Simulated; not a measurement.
## Nudged elastic band of WH3Cl3OF2

WH3Cl3OF2, computed with RHF/def2-SVP.

It belongs to a series of runs on one base structure; here: band between the two ends. Figures and captions count atoms from 1; the log counts them from 0 in places.

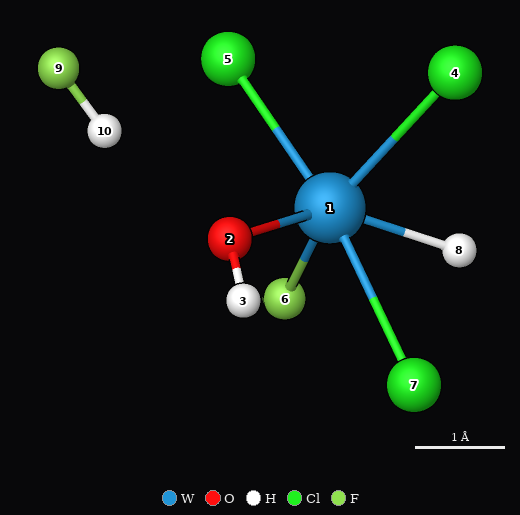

**Figure 1.** The input geometry (ball-and-stick view, seen at a tilt; atoms are numbered from 1 in the order of the input). Sticks mark near contacts.

**Results in brief**

- outcome: converged
- highest image above the start: 0.449 eV
- highest image above the end: 1.236 eV
- hardware: 4 threads of Arm Neoverse V2, 24 GiB of memory available, shared host
- wall time: 6.7 min (CPU time 25 min)
- peak memory: 0.5 GiB

**Remarks**

Whether the highest image is a saddle point, and of what order, was not checked.

**The input**
```yaml
crystal:
  periodic: [false, false, false]
  atoms:
    - { symbol: W, position_ang: [-0.113216, 0.049483, -0.221427] }
    - { symbol: O, position_ang: [0.202236, 0.050081, 1.608391] }
    - { symbol: H, position_ang: [0.120372, -0.729485, 2.154223] }
    - { symbol: Cl, position_ang: [1.961042, -0.387406, -1.046252] }
    - { symbol: Cl, position_ang: [0.157103, 2.284262, -0.706516] }
    - { symbol: F, position_ang: [-1.898152, 0.369932, -0.512577] }
    - { symbol: Cl, position_ang: [-0.700617, -2.219586, 0.470986] }
    - { symbol: H, position_ang: [-0.405832, -1.036233, -1.410359] }
    - { symbol: F, position_ang: [1.57699, 2.236733, 2.80329] }
    - { symbol: H, position_ang: [1.067974, 1.535818, 2.543643] }
basis:
  gaussian: { orbitals: def2-SVP }
hamiltonian:
  xc: hf
neb:
  order_check: false
  images: 5
  f_tol: 0.05
  max_iterations: 60
  final_atoms:
    - { symbol: W, position_ang: [0.11259434, 0.43294076, -0.00942527] }
    - { symbol: O, position_ang: [0.48085828, -0.21064712, 2.14952659] }
    - { symbol: H, position_ang: [-0.08859185, -0.84552228, 2.56895821] }
    - { symbol: Cl, position_ang: [2.2802466, -0.4063403, -0.2703405] }
    - { symbol: Cl, position_ang: [-0.46988975, 1.93920641, -1.65068786] }
    - { symbol: F, position_ang: [-1.50934279, 0.86635435, 0.81031078] }
    - { symbol: Cl, position_ang: [-0.79950495, -1.7443113, 0.02193518] }
    - { symbol: H, position_ang: [0.24339509, -0.23785885, -1.48195752] }
    - { symbol: F, position_ang: [1.02401932, 1.86496595, 0.79443361] }
    - { symbol: H, position_ang: [0.69411572, 0.49481138, 2.75064878] }
  initial_path:
    images:
      - { positions_ang: [[-0.113216, 0.049483, -0.221427], [0.202236, 0.050081, 1.608391], [0.120372, -0.729485, 2.154223], [1.961042, -0.387406, -1.046252], [0.157103, 2.284262, -0.706516], [-1.898152, 0.369932, -0.512577], [-0.700617, -2.219586, 0.470986], [-0.405832, -1.036233, -1.410359], [1.57699, 2.236733, 2.80329], [1.067974, 1.535818, 2.543643]] }
      - { positions_ang: [[-0.08999008, 0.03114208, -0.14122022], [0.16139357, 0.05697369, 1.84046104], [-0.19519031, -0.53279295, 2.33556694], [2.08676098, -0.31201335, -0.73218492], [0.14064586, 2.31552606, -0.4938577], [-1.89448211, 0.28494537, -0.30352084], [-0.53201402, -2.2761019, 0.34963326], [-0.315924, -0.71177106, -1.50602516], [1.54936735, 1.95547633, 2.05847453], [1.05733275, 1.34221473, 2.27607506]] }
      - { positions_ang: [[-0.06676416, 0.01280116, -0.06101344], [0.12055114, 0.06386638, 2.07253108], [-0.51075262, -0.3361009, 2.51691087], [2.21247997, -0.23662071, -0.41811783], [0.12418872, 2.34679013, -0.2811994], [-1.89081223, 0.19995874, -0.09446467], [-0.36341104, -2.3326178, 0.22828052], [-0.226016, -0.38730912, -1.60169131], [1.52174469, 1.67421966, 1.31365906], [1.04669151, 1.14861145, 2.00850712]] }
      - { positions_ang: [[-0.04353824, -0.00553976, 0.01919334], [0.07970871, 0.07075907, 2.30460111], [-0.82631493, -0.13940885, 2.69825481], [2.33819895, -0.16122806, -0.10405075], [0.10773158, 2.37805419, -0.0685411], [-1.88714234, 0.11497211, 0.11459149], [-0.19480805, -2.3891337, 0.10692778], [-0.136108, -0.06284717, -1.69735747], [1.49412204, 1.39296298, 0.56884359], [1.03605026, 0.95500818, 1.74093919]] }
      - { positions_ang: [[0.00850596, 0.14062042, 0.00965381], [0.21342523, -0.02304299, 2.25290961], [-0.58040724, -0.37477999, 2.65515594], [2.3188815, -0.24293214, -0.15948066], [-0.08480886, 2.2317716, -0.59592335], [-1.76120915, 0.36543286, 0.34649792], [-0.39637369, -2.1741929, 0.07859691], [-0.00960697, -0.1211844, -1.62555749], [1.33742113, 1.55029731, 0.64404026], [0.92207208, 0.80160925, 2.07750905]] }
      - { positions_ang: [[0.06055015, 0.28678059, 0.00011427], [0.34714176, -0.11684506, 2.2012181], [-0.33449954, -0.61015114, 2.61205708], [2.29956405, -0.32463622, -0.21491058], [-0.2773493, 2.08548901, -1.12330561], [-1.63527597, 0.6158936, 0.57840435], [-0.59793932, -1.9592521, 0.05026605], [0.11689406, -0.17952162, -1.5537575], [1.18072022, 1.70763163, 0.71923694], [0.8080939, 0.64821031, 2.41407892]] }
      - { positions_ang: [[0.11259434, 0.43294076, -0.00942527], [0.48085828, -0.21064712, 2.14952659], [-0.08859185, -0.84552228, 2.56895821], [2.2802466, -0.4063403, -0.2703405], [-0.46988975, 1.93920641, -1.65068786], [-1.50934279, 0.86635435, 0.81031078], [-0.79950495, -1.7443113, 0.02193518], [0.24339509, -0.23785885, -1.48195752], [1.02401932, 1.86496595, 0.79443361], [0.69411572, 0.49481138, 2.75064878]] }
```

Launch command:
```bash
dft run input.yaml --threads 4 --pin off --max-ram 5120MiB --backend cpu --events-out ev --progress --plain --runs-dir out
```

**Output**
```
Engine: dft, aarch64-unknown-linux-gnu
Functional definition: HF
  exchange = exact_x
  correlation = 0
1448 factors; integrals over basis functions are off by at most 2.7e-4 eV
mean field evaluation 1: about -46788.3725 eV, gradient 6.7e1 eV
mean field evaluation 2: about -46788.6444 eV, gradient 6.7e1 eV
mean field evaluation 4: about -46798.4331 eV, gradient 7.3e0 eV
mean field evaluation 8: about -46798.6292 eV, gradient 8.7e-1 eV
mean field evaluation 16: about -46763.2901 eV, gradient 6.1e1 eV
mean field -46798.63663154 eV, -1719.8181749540 hartree, gradient 2.1e-5 eV, S^2 0.000000; 1 other end points of the search recorded, 0 dependent functions left out
the calculation of the forces begins
reference -46798.63663154 eV, -1719.8181749540 hartree; 47, 47 occupied and 96, 96 virtual orbitals, 1448 factors
1449 factors; integrals over basis functions are off by at most 1.2e-3 eV
mean field evaluation 32: about -46799.4241 eV, gradient 2.6e-4 eV
mean field -46799.42413946 eV, -1719.8471153363 hartree, gradient 1.9e-5 eV, S^2 0.000000; 0 other end points of the search recorded, 0 dependent functions left out
[... from here on the field's lines of each further geometry are left out, up to the last ...]
NEB iter   1: max|band force component| = 7.658e0 eV/Å  barrier→ = 12.3445 eV  barrier← = 13.1320 eV  Δτ_max = 0.2000 Å  (885 SCF iters)
NEB iter   2: max|band force component| = 7.006e0 eV/Å  barrier→ = 7.1162 eV  barrier← = 7.9037 eV  Δτ_max = 0.1976 Å  (275 SCF iters)
NEB iter   3: max|band force component| = 4.123e0 eV/Å  barrier→ = 4.1040 eV  barrier← = 4.8915 eV  Δτ_max = 0.1992 Å  (246 SCF iters)
NEB iter   4: max|band force component| = 2.103e0 eV/Å  barrier→ = 2.2834 eV  barrier← = 3.0709 eV  Δτ_max = 0.1988 Å  (243 SCF iters)
NEB iter   5: max|band force component| = 2.532e0 eV/Å  barrier→ = 1.9053 eV  barrier← = 2.6928 eV  Δτ_max = 0.1012 Å  (249 SCF iters)
NEB iter   6: max|band force component| = 1.208e0 eV/Å  barrier→ = 1.5914 eV  barrier← = 2.3789 eV  Δτ_max = 0.1961 Å  (242 SCF iters)
NEB iter   7: max|band force component| = 1.081e0 eV/Å  barrier→ = 1.2006 eV  barrier← = 1.9881 eV  Δτ_max = 0.1910 Å  (238 SCF iters)
NEB iter   8: max|band force component| = 1.834e0 eV/Å  barrier→ = 1.4592 eV  barrier← = 2.2468 eV  Δτ_max = 0.1003 Å  (244 SCF iters)
NEB iter   9: max|band force component| = 7.517e-1 eV/Å  barrier→ = 1.0455 eV  barrier← = 1.8330 eV  Δτ_max = 0.1907 Å  (242 SCF iters)
NEB iter  10: max|band force component| = 6.457e-1 eV/Å  barrier→ = 0.9062 eV  barrier← = 1.6937 eV  Δτ_max = 0.1966 Å  (237 SCF iters)
NEB iter  11: max|band force component| = 6.602e-1 eV/Å  barrier→ = 0.9668 eV  barrier← = 1.7543 eV  Δτ_max = 0.0855 Å  (241 SCF iters)
NEB iter  12: max|band force component| = 6.269e-1 eV/Å  barrier→ = 0.9871 eV  barrier← = 1.7746 eV  Δτ_max = 0.1007 Å  (239 SCF iters)
NEB iter  13: max|band force component| = 7.465e-1 eV/Å  barrier→ = 0.9156 eV  barrier← = 1.7031 eV  Δτ_max = 0.0513 Å  (240 SCF iters)
NEB iter  14: max|band force component| = 5.644e-1 eV/Å  barrier→ = 0.8395 eV  barrier← = 1.6270 eV  Δτ_max = 0.0505 Å  (238 SCF iters)
NEB iter  15: max|band force component| = 7.820e-1 eV/Å  barrier→ = 0.7468 eV  barrier← = 1.5343 eV  CI = image 3  Δτ_max = 0.0500 Å  (235 SCF iters)
NEB iter  16: max|band force component| = 5.779e-1 eV/Å  barrier→ = 0.8252 eV  barrier← = 1.6127 eV  CI = image 3  Δτ_max = 0.0998 Å  (242 SCF iters)
NEB iter  17: max|band force component| = 6.495e-1 eV/Å  barrier→ = 0.8895 eV  barrier← = 1.6770 eV  CI = image 3  Δτ_max = 0.0499 Å  (242 SCF iters)
NEB iter  18: max|band force component| = 4.505e-1 eV/Å  barrier→ = 0.8522 eV  barrier← = 1.6397 eV  CI = image 3  Δτ_max = 0.1019 Å  (236 SCF iters)
NEB iter  19: max|band force component| = 3.650e-1 eV/Å  barrier→ = 0.8033 eV  barrier← = 1.5908 eV  CI = image 3  Δτ_max = 0.0999 Å  (238 SCF iters)
NEB iter  20: max|band force component| = 4.006e-1 eV/Å  barrier→ = 0.7485 eV  barrier← = 1.5360 eV  CI = image 3  Δτ_max = 0.0500 Å  (237 SCF iters)
NEB iter  21: max|band force component| = 3.601e-1 eV/Å  barrier→ = 0.7181 eV  barrier← = 1.5056 eV  CI = image 3  Δτ_max = 0.0502 Å  (238 SCF iters)
NEB iter  22: max|band force component| = 3.463e-1 eV/Å  barrier→ = 0.6877 eV  barrier← = 1.4752 eV  CI = image 3  Δτ_max = 0.1008 Å  (235 SCF iters)
NEB iter  23: max|band force component| = 2.882e-1 eV/Å  barrier→ = 0.6271 eV  barrier← = 1.4147 eV  CI = image 3  Δτ_max = 0.2000 Å  (239 SCF iters)
NEB iter  24: max|band force component| = 2.444e-1 eV/Å  barrier→ = 0.5282 eV  barrier← = 1.3157 eV  CI = image 3  Δτ_max = 0.2000 Å  (239 SCF iters)
NEB iter  25: max|band force component| = 1.857e-1 eV/Å  barrier→ = 0.5028 eV  barrier← = 1.2903 eV  CI = image 3  Δτ_max = 0.1900 Å  (240 SCF iters)
NEB iter  26: max|band force component| = 3.189e-1 eV/Å  barrier→ = 0.4935 eV  barrier← = 1.2810 eV  CI = image 3  Δτ_max = 0.1005 Å  (238 SCF iters)
NEB iter  27: max|band force component| = 1.775e-1 eV/Å  barrier→ = 0.5039 eV  barrier← = 1.2914 eV  CI = image 3  Δτ_max = 0.1007 Å  (240 SCF iters)
NEB iter  28: max|band force component| = 9.605e-2 eV/Å  barrier→ = 0.4896 eV  barrier← = 1.2771 eV  CI = image 3  Δτ_max = 0.0324 Å  (244 SCF iters)
NEB iter  29: max|band force component| = 7.648e-2 eV/Å  barrier→ = 0.4885 eV  barrier← = 1.2760 eV  CI = image 3  Δτ_max = 0.0398 Å  (246 SCF iters)
NEB iter  30: max|band force component| = 4.586e-2 eV/Å  barrier→ = 0.4863 eV  barrier← = 1.2738 eV  CI = image 3  Δτ_max = 0.0439 Å  (247 SCF iters)
NEB iter  31: max|band force component| = 7.989e-2 eV/Å  barrier→ = 0.4839 eV  barrier← = 1.2714 eV  CI = image 3  Δτ_max = 0.0220 Å  (51 SCF iters)
NEB iter  32: max|band force component| = 1.054e-1 eV/Å  barrier→ = 0.4822 eV  barrier← = 1.2698 eV  CI = image 3  Δτ_max = 0.0221 Å  (242 SCF iters)
NEB iter  33: max|band force component| = 1.144e-1 eV/Å  barrier→ = 0.4804 eV  barrier← = 1.2679 eV  CI = image 3  Δτ_max = 0.0220 Å  (245 SCF iters)
NEB iter  34: max|band force component| = 1.161e-1 eV/Å  barrier→ = 0.4782 eV  barrier← = 1.2658 eV  CI = image 3  Δτ_max = 0.0440 Å  (246 SCF iters)
NEB iter  35: max|band force component| = 1.187e-1 eV/Å  barrier→ = 0.4734 eV  barrier← = 1.2609 eV  CI = image 3  Δτ_max = 0.0877 Å  (246 SCF iters)
NEB iter  36: max|band force component| = 1.306e-1 eV/Å  barrier→ = 0.4665 eV  barrier← = 1.2540 eV  CI = image 3  Δτ_max = 0.0440 Å  (240 SCF iters)
NEB iter  37: max|band force component| = 9.909e-2 eV/Å  barrier→ = 0.4615 eV  barrier← = 1.2490 eV  CI = image 3  Δτ_max = 0.0440 Å  (244 SCF iters)
NEB iter  38: max|band force component| = 9.622e-2 eV/Å  barrier→ = 0.4574 eV  barrier← = 1.2449 eV  CI = image 3  Δτ_max = 0.0440 Å  (244 SCF iters)
NEB iter  39: max|band force component| = 1.248e-1 eV/Å  barrier→ = 0.4544 eV  barrier← = 1.2419 eV  CI = image 3  Δτ_max = 0.0440 Å  (244 SCF iters)
NEB iter  40: max|band force component| = 7.196e-2 eV/Å  barrier→ = 0.4518 eV  barrier← = 1.2393 eV  CI = image 3  Δτ_max = 0.0442 Å  (246 SCF iters)
NEB iter  41: max|band force component| = 1.043e-1 eV/Å  barrier→ = 0.4498 eV  barrier← = 1.2374 eV  CI = image 3  Δτ_max = 0.0221 Å  (246 SCF iters)
the calculation of the forces begins
reference -46799.43190322 eV, -1719.8474006490 hartree; 47, 47 occupied and 96, 96 virtual orbitals, 1449 factors
1448 factors; integrals over basis functions are off by at most 1.4e-3 eV
mean field evaluation 2464: about -46798.1879 eV, gradient 1.9e-5 eV
mean field -46798.18790968 eV, -1719.8016847298 hartree, gradient 1.9e-5 eV, S^2 0.000000; 1 other end points of the search recorded, 0 dependent functions left out
the calculation of the forces begins
reference -46798.18790968 eV, -1719.8016847298 hartree; 47, 47 occupied and 96, 96 virtual orbitals, 1448 factors
NEB iter  42: max|band force component| = 4.710e-2 eV/Å  barrier→ = 0.4487 eV  barrier← = 1.2362 eV  CI = image 3  Δτ_max = 0.0000 Å  (591 SCF iters)
```

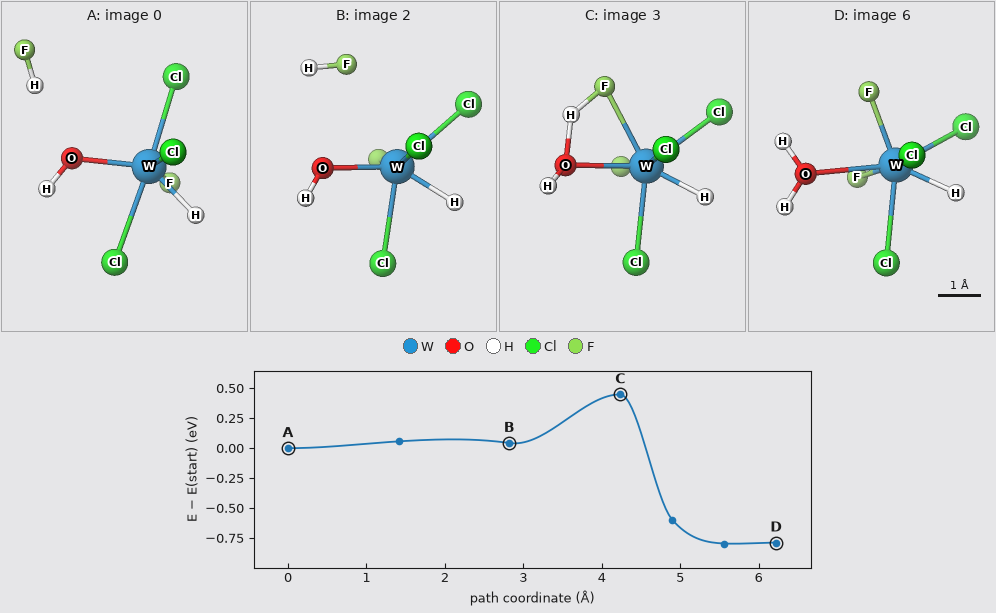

**Figure 2.** Images of the last band (counted from 0; ball-and-stick, seen at a tilt) above the energy along the path; the line is a cubic interpolation that uses the forces. The highest image is number 3, 0.449 eV above the start and 1.236 eV above the end (the climbing image); the end lies 0.788 eV below the start. The path is 6.23 Å long. The band converged in 42 iterations.

```
Total energy: -46798.18790968 eV, -1719.8016847298 hartree
Atom 0 at    -0.027971     0.263422     0.095955 Å, force    -0.021312     0.006006     0.005795 eV/Å
Atom 1 at     0.232537    -0.220714     2.059043 Å, force    -0.023525    -0.011004    -0.038134 eV/Å
Atom 2 at     0.574918    -1.012666     2.450478 Å, force     0.025620     0.012473     0.016876 eV/Å
Atom 3 at     2.235082    -0.319506    -0.057208 Å, force    -0.005675    -0.001444     0.010113 eV/Å
Atom 4 at     0.107617     1.963624    -1.468879 Å, force    -0.001063     0.004701    -0.000385 eV/Å
Atom 5 at    -1.693780     0.954933     0.500902 Å, force     0.012191    -0.001985    -0.008265 eV/Å
Atom 6 at    -1.054521    -1.805154    -0.071622 Å, force     0.002823    -0.008111     0.000877 eV/Å
Atom 7 at     0.214188    -0.382085    -1.375250 Å, force    -0.005261    -0.001705    -0.004979 eV/Å
Atom 8 at     0.735058     1.780425     1.423275 Å, force     0.020075     0.000988     0.008271 eV/Å
Atom 9 at     0.644772     0.931320     2.126708 Å, force    -0.003873     0.000081     0.009830 eV/Å
Dipole moment:     0.152764    -0.474319     0.327680 e Å
this run last wrote the band of iteration 42 to [file]; this run last wrote the band within `neb.f_tol` of iteration 30 to [file]
```

**The last band as extended XYZ (Å, eV, eV/Å)**
```
10
Properties=species:S:1:pos:R:3:forces:R:3 image=0 energy=-46798.63663
W    -0.1132    0.0495   -0.2214    0.0077   0.0054  -0.0038
O     0.2022    0.0501    1.6084    0.0191  -0.0185   0.0219
H     0.1204   -0.7295    2.1542   -0.0053   0.0162  -0.0087
Cl    1.9610   -0.3874   -1.0463   -0.0081  -0.0015   0.0017
Cl    0.1571    2.2843   -0.7065   -0.0062  -0.0078  -0.0052
F    -1.8982    0.3699   -0.5126   -0.0132   0.0125  -0.0043
Cl   -0.7006   -2.2196    0.4710    0.0040  -0.0014   0.0011
H    -0.4058   -1.0362   -1.4104    0.0081   0.0008   0.0012
F     1.5770    2.2367    2.8033    0.0003  -0.0025   0.0058
H     1.0680    1.5358    2.5436   -0.0065  -0.0032  -0.0097
10
Properties=species:S:1:pos:R:3:forces:R:3 image=1 energy=-46798.57981
W     0.0117    0.0833   -0.0901    0.0113  -0.0007  -0.0186
O     0.3955   -0.2169    1.7094   -0.0166   0.0186   0.0171
H     0.2611   -1.0370    2.1765   -0.0056   0.0104  -0.0002
Cl    2.0519   -0.6091   -0.8545   -0.0141  -0.0036  -0.0175
Cl    0.3743    2.1115   -1.0879    0.0020   0.0045   0.0078
F    -1.7086    0.6920    0.1358   -0.0040  -0.0039  -0.0097
Cl   -0.8194   -2.1676    0.2511    0.0151  -0.0039   0.0083
H    -0.5293   -0.6489   -1.4609   -0.0015  -0.0140  -0.0068
F     1.0158    2.3939    2.2943    0.0075   0.0125   0.0197
H     0.9149    1.5522    2.6098    0.0061  -0.0198  -0.0001
10
Properties=species:S:1:pos:R:3:forces:R:3 image=2 energy=-46798.59361
W    -0.0280    0.0836    0.0775    0.0200   0.0090   0.0157
O     0.3545   -0.4934    1.8224   -0.0141   0.0346  -0.0032
H     0.4090   -1.3986    2.1029    0.0450   0.0396   0.0566
Cl    2.1938   -0.4490   -0.3736   -0.0108   0.0113   0.0120
Cl    0.2702    1.9094   -1.3509   -0.0303   0.0060  -0.0079
F    -1.5541    1.0001    0.5629   -0.0121   0.0046   0.0157
Cl   -1.2714   -1.9087    0.0350   -0.0404   0.0242  -0.0296
H    -0.1314   -0.5553   -1.4232    0.0552   0.0018   0.0061
F     0.8552    2.1175    1.6821   -0.0050  -0.0495  -0.0262
H     0.8700    1.8480    2.5483   -0.0073  -0.0817  -0.0392
10
Properties=species:S:1:pos:R:3:forces:R:3 image=3 energy=-46798.18791
W    -0.0280    0.2634    0.0960   -0.0213   0.0060   0.0058
O     0.2325   -0.2207    2.0590   -0.0235  -0.0110  -0.0381
H     0.5749   -1.0127    2.4505    0.0256   0.0125   0.0169
Cl    2.2351   -0.3195   -0.0572   -0.0057  -0.0014   0.0101
Cl    0.1076    1.9636   -1.4689   -0.0011   0.0047  -0.0004
F    -1.6938    0.9549    0.5009    0.0122  -0.0020  -0.0083
Cl   -1.0545   -1.8052   -0.0716    0.0028  -0.0081   0.0009
H     0.2142   -0.3821   -1.3753   -0.0053  -0.0017  -0.0050
F     0.7351    1.7804    1.4233    0.0201   0.0010   0.0083
H     0.6448    0.9313    2.1267   -0.0039   0.0001   0.0098
10
Properties=species:S:1:pos:R:3:forces:R:3 image=4 energy=-46799.23344
W     0.0006    0.3868    0.0388    0.0150   0.1858  -0.0691
O     0.1767   -0.1464    2.1668   -0.0808   0.0540   0.0971
H     0.5669   -0.9438    2.5051    0.0186   0.0468   0.0522
Cl    2.2192   -0.4042    0.0163   -0.0387  -0.0959   0.0719
Cl    0.0010    1.9483   -1.6444   -0.1558   0.0393  -0.1822
F    -1.7069    0.9376    0.4908   -0.0030  -0.0188   0.0099
Cl   -0.9657   -1.7599   -0.0191    0.1234   0.0649   0.0253
H     0.2730   -0.3371   -1.3910    0.0578   0.1083  -0.0451
F     0.7739    1.8263    1.0568    0.0613   0.0386  -0.4391
H     0.6291    0.6460    2.4634    0.0024  -0.4228   0.4792
10
Properties=species:S:1:pos:R:3:forces:R:3 image=5 energy=-46799.43190
W     0.0358    0.4655    0.0070    0.0036   0.0038  -0.0056
O     0.2217   -0.0946    2.1982   -0.0032   0.0054  -0.0008
H     0.2663   -0.9997    2.4839   -0.0184  -0.0015   0.0022
Cl    2.2264   -0.4234   -0.0232    0.0015  -0.0007   0.0010
Cl   -0.3184    1.9317   -1.7340   -0.0159  -0.0016  -0.0061
F    -1.6629    0.9166    0.5973    0.0028  -0.0018   0.0043
Cl   -0.8490   -1.7267    0.0311    0.0076   0.0022   0.0010
H     0.3061   -0.2543   -1.4216    0.0057   0.0041  -0.0011
F     0.9139    1.8961    0.8474    0.0071   0.0037  -0.0117
H     0.8281    0.4423    2.6972    0.0091  -0.0134   0.0168
10
Properties=species:S:1:pos:R:3:forces:R:3 image=6 energy=-46799.42414
W     0.1126    0.4329   -0.0094   -0.0036  -0.0016  -0.0026
O     0.4809   -0.2106    2.1495   -0.0021   0.0005   0.0059
H    -0.0886   -0.8455    2.5690    0.0056   0.0068  -0.0067
Cl    2.2802   -0.4063   -0.2703    0.0013  -0.0002   0.0027
Cl   -0.4699    1.9392   -1.6507   -0.0016  -0.0018   0.0005
F    -1.5093    0.8664    0.8103   -0.0001   0.0050   0.0000
Cl   -0.7995   -1.7443    0.0219    0.0019  -0.0022  -0.0036
H     0.2434   -0.2379   -1.4820   -0.0020  -0.0003   0.0025
F     1.0240    1.8650    0.7944    0.0011  -0.0018   0.0025
H     0.6941    0.4948    2.7506   -0.0006  -0.0043  -0.0011
```
